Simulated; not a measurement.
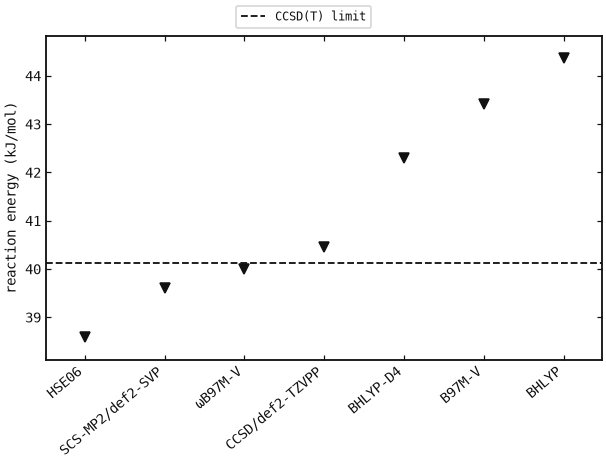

Electronic reaction energy of BSiH₃F₂ (B[SiH](F)F) + H₂O (O) → BSiH₄OF (B[SiH](O)F) + HF (F) (SMILES in brackets) at several levels (functionals in def2-TZVPP unless a basis is named), isolated molecules at PBE0-D4 triple-zeta geometries, minima by their frequencies, no zero-point or thermal terms. The line is frozen-core CCSD(T) at the basis limit (MP2 extrapolated from triple and quadruple zeta, plus CCSD(T) less MP2 in a smaller set). No dispersion term is added to HSE06 and BHLYP. The distance of SCS-MP2/def2-SVP and CCSD/def2-TZVPP to the limit includes basis error.

Question: Which level comes closest to the line (CCSD(T) limit), and which misses most?

Answer: Closest ωB97M-V (40.0 kJ/mol), against 40.1 kJ/mol; farthest BHLYP (44.4 kJ/mol).

Question: Give the values.

Answer:
```tsv
level	kJ/mol	less CCSD(T) limit
HSE06	38.6	−1.5
SCS-MP2/def2-SVP	39.6	−0.5
ωB97M-V	40.0	−0.1
CCSD/def2-TZVPP	40.5	0.3
BHLYP-D4	42.3	2.2
B97M-V	43.4	3.3
BHLYP	44.4	4.2
CCSD(T) limit	40.1	0.0
```
